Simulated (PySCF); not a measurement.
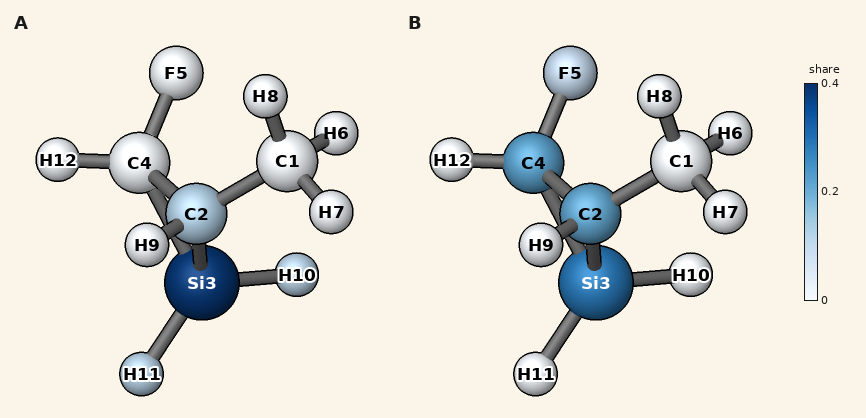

Each panel colours the atoms by their Löwdin share in one orbital (up to four of the largest shares; other atoms are shown as zero). Computed geometry: PBE0-D3(BJ)/def2-SVP optimisation. No frequency run is at hand to confirm it as a minimum. Computed with CAM-B3LYP/def2-SVPD (PySCF 2.14.0).

### The panels show the HOMO, LUMO, in some order. Which is which?

A: LUMO, 0.96 eV; Si3 0.39, C2 0.12, H11 0.11, H10 0.11
B: HOMO, −8.11 eV; Si3 0.29, C4 0.22, C2 0.21, F5 0.10

The TDDFT CAM-B3LYP/def2-SVPD run behind this (12 atoms in its input) took 32 s of wall time on one thread (processor not recorded).
